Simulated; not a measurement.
CH2AlGaN (doublet)

Input file:

```
crystal:
  periodic: [false, false, false]
  atoms:
    - symbol: C
      position_ang: [-2.194184, -0.417318, 0.690066]
    - symbol: Al
      position_ang: [-0.738896, -2.919812, -0.224409]
    - symbol: Ga
      position_ang: [0.239957, -0.502220, 0.910961]
    - symbol: N
      position_ang: [-1.901130, -1.494102, 0.261158]
    - symbol: H
      position_ang: [-0.488687, -2.999429, -1.785039]
    - symbol: H
      position_ang: [-0.763313, -4.110174, 0.818117]
basis:
  gaussian:
    orbitals: def2-TZVPD
magnetization:
  spin_polarized: true
  initial_magnetization: 1
hamiltonian:
  xc: pbe0
output: {forces: true, orbitals: {seedname: orbitals}}
```

Run with:

```sh
dft run input.yaml --threads 2 --pin off --max-ram 4350MiB --events-out events.jsonl --progress --plain --runs-dir runs
```

Geometry: r2SCAN-D4/def2-SVP.

All numbers below come from isolated molecule in a Gaussian basis; Kohn-Sham density functional theory, functional PBE0.

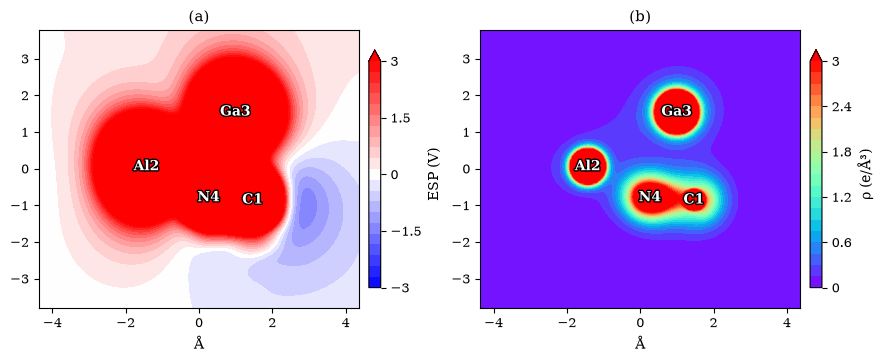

Figure 1. (a) electrostatic potential; (b) total electron density on the plane of atoms C1, N4 and Al2.

What does the map show?

The plane passes through C, Al, Ga and N nuclei. C–N (1.20 Å): the density is about 3.4 e/Å³ at the midpoint. Al–N (1.90 Å): ρ at the midpoint is about 0.62 e/Å³. C–Ga (2.45 Å): the density is about 0.26 e/Å³ at the midpoint. Ga–N (2.45 Å): ρ at the midpoint is about 0.27 e/Å³. In this plane, outside the dense part of the molecule, the potential is most negative (−1.5 V) near C1.

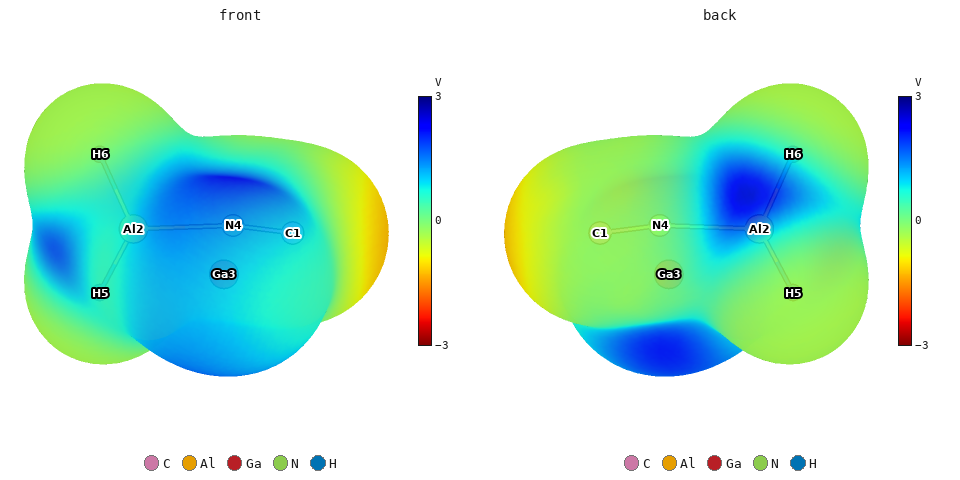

Figure 2. The electrostatic potential painted on the density surface at 0.002 e/bohr³, seen from the front and from behind; the colour scale runs from red (negative) to blue (positive).

Where is the surface potential most negative and most positive?

The most negative region (about −1.2 V) lies over C1, the most positive (about +2.4 V) over Al2.

What dipole moment does the calculation give?

Its dipole moment is 2.09 D.

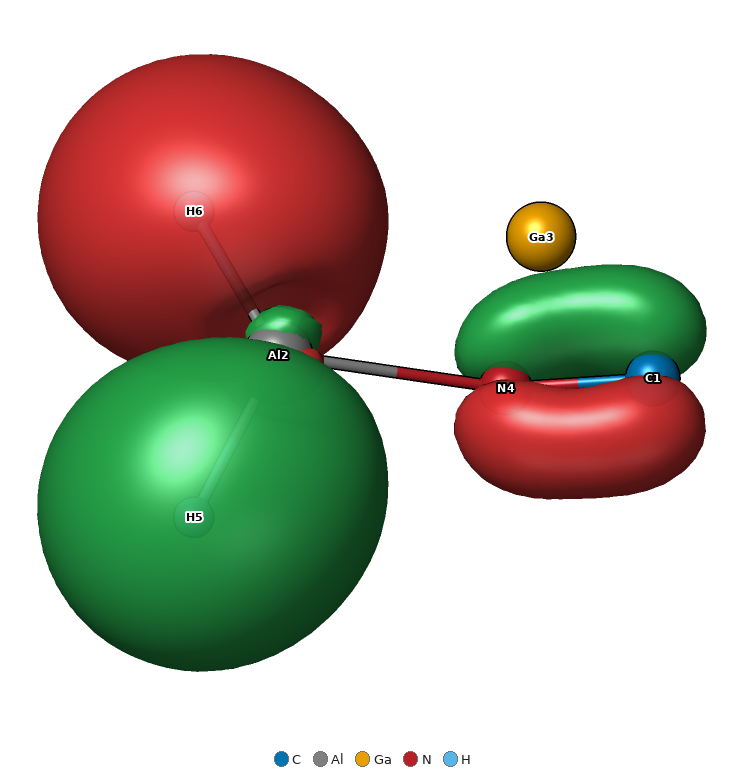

Figure 3. The HOMO−1 (β) at ±0.08 Å⁻³ᐟ² (green and red are the two phases), seen at a tilt.

What is the character of this orbital?

It lies mainly on Al2 (about 35 %), H5 (about 30 %) and H6 (about 30 %). Its energy is −8.53 eV.

Timing: the run behind this (6 atoms in its input) took 9.6 s on 2 threads of Intel Xeon Platinum 8259CL (Skylake/Cascade Lake). The host was shared, and the program was a development build.
